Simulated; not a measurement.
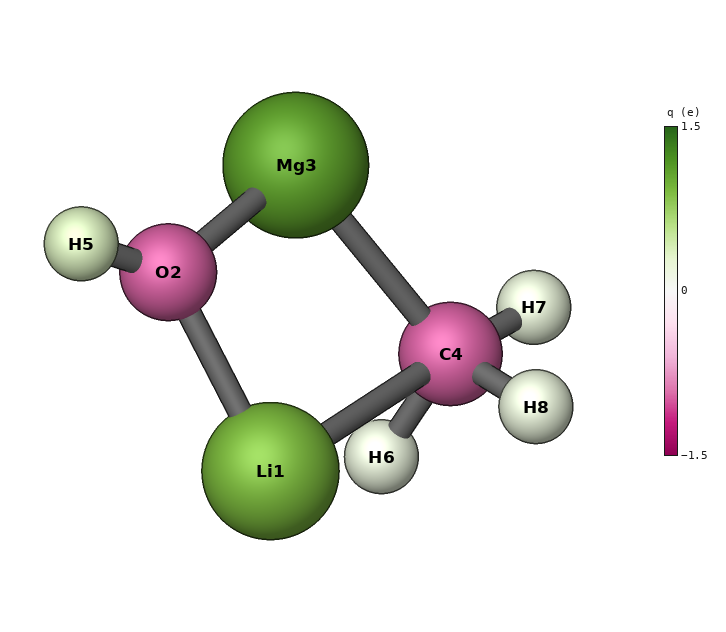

Atoms are coloured by their Mulliken charges. Charge +1, singlet. Computed geometry: PBE0-D4/def2-TZVP optimisation. No frequency run is at hand to confirm it as a minimum. Method: RKS PBE0-D4/def2-TZVP.

List the Mulliken charges.

| atom | value (e) |
| --- | --- |
| Li1 | 0.90 |
| O2 | −0.95 |
| Mg3 | 1.07 |
| C4 | −0.96 |
| H5 | 0.36 |
| H6 | 0.19 |
| H7 | 0.21 |
| H8 | 0.19 |

Mulliken values depend strongly on the basis set and can even reverse the polarity of a bond.

Time and hardware: the PBE0-D4/def2-TZVP run behind this (8 atoms in its input) needed 23 s on 2 threads of Arm Neoverse V2. The host was shared, so the time is rough. The program was a development build.
